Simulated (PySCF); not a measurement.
Single-point calculation, with input and output: BHO2

BHO2, SMILES O=BO, computed with RKS PBE-D4/def2-TZVPP, density fitting (PySCF 2.14.0).

The geometry is a minimum found at another level. The geometry comes from this level: PBE0-D4/def2-TZVP.

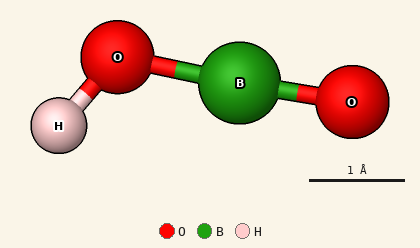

Figure 1. The structure as given in the input (ball-and-stick view, seen at a tilt).

**The input**
```python
import json, numpy as np
from pyscf import gto, scf, dft, mp, cc
EV, BOHR = 27.211386245988, 0.529177210903
mol = gto.M(atom="""
O -1.559329 0.530053 0.405140
B -0.425561 0.138733 0.241617
O 0.817357 -0.294484 0.119932
H 1.171819 -0.357426 -0.769963
""", basis="def2-tzvpp", charge=0, spin=0, max_memory=4335, verbose=0)
def mean_field(mol, dm=None):
    mf = dft.RKS(mol, xc="pbe").density_fit()
    mf.conv_tol = 1e-9; mf.grids.level = 4
    mf.kernel(dm0=dm)
    if not mf.converged: mf = mf.newton().run(mf.mo_coeff, mf.mo_occ)
    assert mf.converged
    return mf
def d4(mol):
    from pyscf.dispersion.dftd4 import DFTD4Dispersion
    real = gto.M(atom=[(mol.atom_pure_symbol(i), mol.atom_coord(i)) for i in range(4)], unit='B', charge=mol.charge, spin=None, basis='def2-svp', verbose=0)
    r = DFTD4Dispersion(real, xc="pbe", atm=True).get_dispersion(grad=True); return r["energy"], r["gradient"]
def energy_and_gradient(mol, dm=None):
    mf = mean_field(mol, dm); e, g = d4(mol)
    return mf, (mf.e_tot + e) * EV, (mf.nuc_grad_method().kernel()[:4] + g) * EV / BOHR
out = {}
mf = mean_field(mol); e = d4(mol)[0]
out.update(energy=(mf.e_tot + e) * EV, converged=True, dispersion=e * EV)
out['s2'] = mf.spin_square()[0]; out['nelec'] = mol.nelec
print(f"Total energy {out['energy']:.6f} eV, <S^2> {out['s2']:.4f}")
json.dump(out, open("out.json", "w"), default=float)
```

Machine: 2 threads of Arm Neoverse V1, 23 GiB of memory available, shared host.

Launched with:
```bash
OMP_NUM_THREADS=2 python run.py
```

**The program's output**
```
Total energy -4785.635275 eV, <S^2> 0.0000
```

**Summary**

```tsv
quantity	value
outcome	converged
total energy	−4785.6353 eV
dispersion energy	−0.0381 eV
wall time	5.1 s (CPU time 9 s)
peak memory	0.4 GiB
```
